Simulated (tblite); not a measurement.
# IPEA1-xTB run of C4H6 (1,2-butadiene)

What is the vertical singlet–triplet gap of C4H6 (1,2-butadiene) at IPEA1-xTB? 

Program for the calculation: tblite 0.8.0.

13 further runs of the same task are left out: 13 set aside as unsound or not needed.

**1. The molecule**

C4H6: 10 atoms, total charge 0, spin state singlet. SMILES: `C=C=CC`. The shape is that of a PBE0-D4/def2-TZVP optimisation.

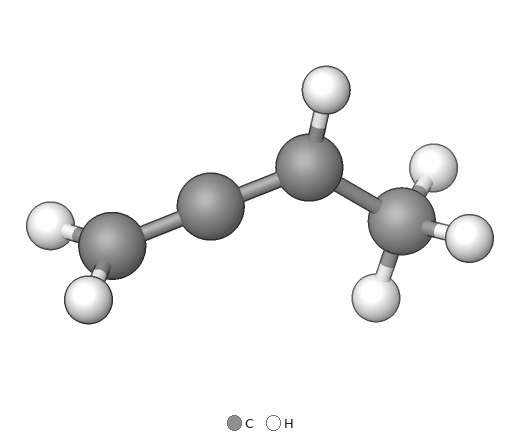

Viewed from a chosen angle; carbon grey, hydrogen white.

**2. Energy and forces at IPEA1-xTB**

File job.py:

```python
import json
import numpy as np
from tblite.interface import Calculator

symbols = ["C", "C", "C", "C", "H", "H", "H", "H", "H", "H"]
numbers = np.array([6, 6, 6, 6, 1, 1, 1, 1, 1, 1])
positions = np.array([  # bohr
    [-1.942960, 3.099529, -1.526294],
    [-0.406348, 1.239623, -1.056300],
    [1.125578, -0.623307, -0.577557],
    [0.971470, -2.299173, 1.697617],
    [-3.663347, 2.813991, -2.606839],
    [-1.553336, 4.999459, -0.857539],
    [2.633749, -0.997643, -1.926047],
    [0.719457, -4.273068, 1.137313],
    [-0.600914, -1.761584, 2.914525],
    [2.716708, -2.197789, 2.801141],
])

tb = Calculator("IPEA1-xTB", numbers, positions, charge=0, uhf=0)
tb.set("accuracy", 0.1)
tb.add("spin-polarization", 1.0)
sp = tb.singlepoint()

print(f"Energy: {sp.get('energy') * 27.211386:.8f} eV")
eps = np.atleast_2d(sp.get("orbital-energies")) * 27.211386
occ = np.atleast_2d(sp.get("orbital-occupations"))
filled = occ.sum(axis=0) if eps.shape[0] == 1 else occ[0]
homo = np.nonzero(filled > 0.5)[0].max()
print("  MO   occupation   energy/eV")
for i in range(max(0, homo - 4), min(eps.shape[1], homo + 5)):
    print(f"{i + 1:4d} {filled[i]:10.4f} {eps[0, i]:12.4f}")
mu = sp.get("dipole") * 2.541746
print(f"|mu|: {np.linalg.norm(mu):.4f} D, components " + " ".join(f"{c:.4f}" for c in mu))
q = sp.get("charges")
g = sp.get("gradient")
print("atom     charge      dE/dx        dE/dy        dE/dz   (Eh/bohr)")
for i, s in enumerate(symbols):
    print(f"{s:<2}{i + 1:<3} {q[i]:9.4f} {g[i, 0]:12.7f} {g[i, 1]:12.7f} {g[i, 2]:12.7f}")
print(f"gradient norm {np.linalg.norm(g):.6f} Eh/bohr")
out = {k: np.asarray(sp.get(k)).tolist() for k in ("energy", "gradient", "charges", "dipole", "orbital-energies", "orbital-occupations")}
out.update(symbols=symbols, positions=(positions * 0.529177210903).tolist())
json.dump(out, open("results.json", "w"))
```

Command:

```console
$ python job.py
```

The log of the run:

```text
------------------------------------------------------------
  cycle        total energy    energy error   density error
------------------------------------------------------------
      1     -12.91616852161  -1.3233607E+01   3.8661308E-01
      2     -12.91921969510  -3.0511735E-03   2.2513312E-01
      3     -12.84504644877   7.4173246E-02   9.4565237E-02
      4     -12.92156583690  -7.6519388E-02   1.5026127E-02
      5     -12.92336665864  -1.8008217E-03   3.3834756E-03
      6     -12.92348500108  -1.1834244E-04   5.9683503E-04
      7     -12.92348884828  -3.8472007E-06   4.5046296E-05
      8     -12.92348884996  -1.6876687E-09   2.5904991E-05
      9     -12.92348885299  -3.0224268E-09   5.3314826E-06
     10     -12.92348885308  -9.4999564E-11   5.0718629E-07
------------------------------------------------------------

 total:                                   0.004 sec
Energy: -351.66604365 eV
  MO   occupation   energy/eV
   7     1.0000     -14.6616
   8     1.0000     -14.3939
   9     1.0000     -13.6436
  10     1.0000     -11.4809
  11     1.0000     -11.2106
  12     0.0000      -5.9465
  13     0.0000      -4.9322
  14     0.0000      -4.6032
  15     0.0000      -4.4893
|mu|: 0.3159 D, components 0.1190 -0.2442 0.1613
atom     charge      dE/dx        dE/dy        dE/dz   (Eh/bohr)
C 1     -0.0726   -0.0052798    0.0068155   -0.0021345
C 2     -0.0290    0.0024933   -0.0001013   -0.0028705
C 3     -0.0419    0.0022225   -0.0071670    0.0062688
C 4     -0.0596   -0.0022667    0.0026591   -0.0006596
H 5      0.0396   -0.0009063   -0.0049079   -0.0012276
H 6      0.0396    0.0041938    0.0003602    0.0029332
H 7      0.0449   -0.0014122    0.0046490   -0.0040541
H 8      0.0267    0.0004788   -0.0004340    0.0013001
H 9      0.0256    0.0007867   -0.0006180   -0.0001849
H 10     0.0267   -0.0003101   -0.0012557    0.0006291
gradient norm 0.017309 Eh/bohr
```

Run time: 0.1 s. Hardware: 1 thread of Intel Xeon 6975P-C (Granite Rapids), shared host.

**3. The triplet**

File xtb_job.py:

```python
import json
import numpy as np
from tblite.interface import Calculator

symbols = ["C", "C", "C", "C", "H", "H", "H", "H", "H", "H"]
numbers = np.array([6, 6, 6, 6, 1, 1, 1, 1, 1, 1])
positions = np.array([  # bohr
    [-1.942960, 3.099529, -1.526294],
    [-0.406348, 1.239623, -1.056300],
    [1.125578, -0.623307, -0.577557],
    [0.971470, -2.299173, 1.697617],
    [-3.663347, 2.813991, -2.606839],
    [-1.553336, 4.999459, -0.857539],
    [2.633749, -0.997643, -1.926047],
    [0.719457, -4.273068, 1.137313],
    [-0.600914, -1.761584, 2.914525],
    [2.716708, -2.197789, 2.801141],
])

calc = Calculator("IPEA1-xTB", numbers, positions, charge=0, uhf=2)
calc.set("accuracy", 0.1)
calc.add("spin-polarization", 1.0)
sp = calc.singlepoint()

print(f"Energy: {sp.get('energy') * 27.211386:.8f} eV")
eps = np.atleast_2d(sp.get("orbital-energies")) * 27.211386
occ = np.atleast_2d(sp.get("orbital-occupations"))
filled = occ.sum(axis=0) if eps.shape[0] == 1 else occ[0]
homo = np.nonzero(filled > 0.5)[0].max()
print("  MO   occupation   energy/eV")
for i in range(max(0, homo - 4), min(eps.shape[1], homo + 5)):
    print(f"{i + 1:4d} {filled[i]:10.4f} {eps[0, i]:12.4f}")
mu = sp.get("dipole") * 2.541746
print(f"dipole: {np.linalg.norm(mu):.4f} D, components " + " ".join(f"{c:.4f}" for c in mu))
q = sp.get("charges")
g = sp.get("gradient")
print("atom     charge      dE/dx        dE/dy        dE/dz   (Eh/bohr)")
for i, s in enumerate(symbols):
    print(f"{s:<2}{i + 1:<3} {q[i]:9.4f} {g[i, 0]:12.7f} {g[i, 1]:12.7f} {g[i, 2]:12.7f}")
print(f"gradient norm {np.linalg.norm(g):.6f} Eh/bohr")
out = {k: np.asarray(sp.get(k)).tolist() for k in ("energy", "gradient", "charges", "dipole", "orbital-energies", "orbital-occupations")}
out.update(symbols=symbols, positions=(positions * 0.529177210903).tolist())
json.dump(out, open("results.json", "w"))
```

Command:

```console
$ python xtb_job.py
```

The log of the run:

```text
------------------------------------------------------------
  cycle        total energy    energy error   density error
------------------------------------------------------------
      1     -12.66727088562  -1.2984709E+01   3.6913370E-01
      2     -12.45084122318   2.1642966E-01   3.0073165E-01
      3     -12.13753180747   3.1330942E-01   2.5082186E-01
      4     -12.34103166782  -2.0349986E-01   1.6749166E-01
      5     -12.69471252686  -3.5368086E-01   7.8084160E-02
      6     -12.71070392882  -1.5991402E-02   6.9046857E-02
      7     -12.71050013991   2.0378891E-04   5.9999563E-02
      8     -12.71354958409  -3.0494442E-03   5.4188429E-02
      9     -12.70824327407   5.3063100E-03   6.9533867E-02
     10     -12.72278487350  -1.4541599E-02   2.3045043E-02
     11     -12.72435430905  -1.5694355E-03   6.7610749E-03
     12     -12.72440362541  -4.9316367E-05   3.6880993E-03
     13     -12.72446054342  -5.6918011E-05   2.0954388E-03
     14     -12.72447337205  -1.2828630E-05   3.8807398E-04
     15     -12.72447365560  -2.8354105E-07   1.9969084E-04
     16     -12.72447374478  -8.9180308E-08   7.6424127E-05
     17     -12.72447374855  -3.7706034E-09   2.6265116E-05
     18     -12.72447375004  -1.4955059E-09   1.7464425E-05
     19     -12.72447375072  -6.7772099E-10   4.5001510E-06
     20     -12.72447375080  -8.3566931E-11   9.0447994E-07
------------------------------------------------------------

 total:                                   0.007 sec
Energy: -346.25056688 eV
  MO   occupation   energy/eV
   8     1.0000     -14.9971
   9     1.0000     -14.0121
  10     1.0000     -12.3374
  11     1.0000     -12.3233
  12     0.9998      -6.3713
  13     0.0002      -5.9275
  14     0.0000      -5.6257
  15     0.0000      -5.0956
  16     0.0000       3.3149
dipole: 0.4253 D, components 0.1204 0.1789 -0.3665
atom     charge      dE/dx        dE/dy        dE/dz   (Eh/bohr)
C 1     -0.0432   -0.0312636    0.0301837   -0.0000049
C 2      0.0394    0.0725136   -0.0787164    0.0109589
C 3      0.0412   -0.0450319    0.0656383   -0.0277887
C 4     -0.0431    0.0068535   -0.0179124    0.0144450
H 5      0.0117   -0.0041153   -0.0056527   -0.0057916
H 6      0.0118    0.0064582    0.0053741    0.0032897
H 7     -0.0017    0.0026077    0.0025677   -0.0065642
H 8      0.0032   -0.0049289   -0.0041937    0.0017747
H 9     -0.0225   -0.0038017    0.0011113    0.0031576
H 10     0.0033    0.0007085    0.0016001    0.0065234
gradient norm 0.146576 Eh/bohr
```

It took 0.1 s on 1 thread of Intel Xeon 6975P-C (Granite Rapids), shared host.

**4. What came out**

Level: IPEA1-xTB.

```
                                        quantity         value
                           singlet: total energy  -12.92349 Eh
                          singlet: dipole moment        0.32 D
                            singlet: HOMO energy     -11.21 eV
                            singlet: LUMO energy      -5.95 eV
                          singlet: HOMO–LUMO gap       5.26 eV
               singlet: largest force on an atom    0.503 eV/Å
                           triplet: total energy  -12.72447 Eh
                          triplet: dipole moment        0.43 D
  triplet: HOMO energy (as the program lists it)      -6.37 eV
  triplet: LUMO energy (as the program lists it)      -5.93 eV
               triplet: largest force on an atom    5.532 eV/Å
vertical energy of the triplet above the singlet      5.415 eV
```

**Reading.** At this shape the triplet lies 5.42 eV (523 kJ/mol) above the singlet. The largest force (singlet) is 0.50 eV/Å: the shape isn't a stationary point for this species at this level. Mulliken charges (singlet) run from -0.07 on C1 to +0.04 on H7.
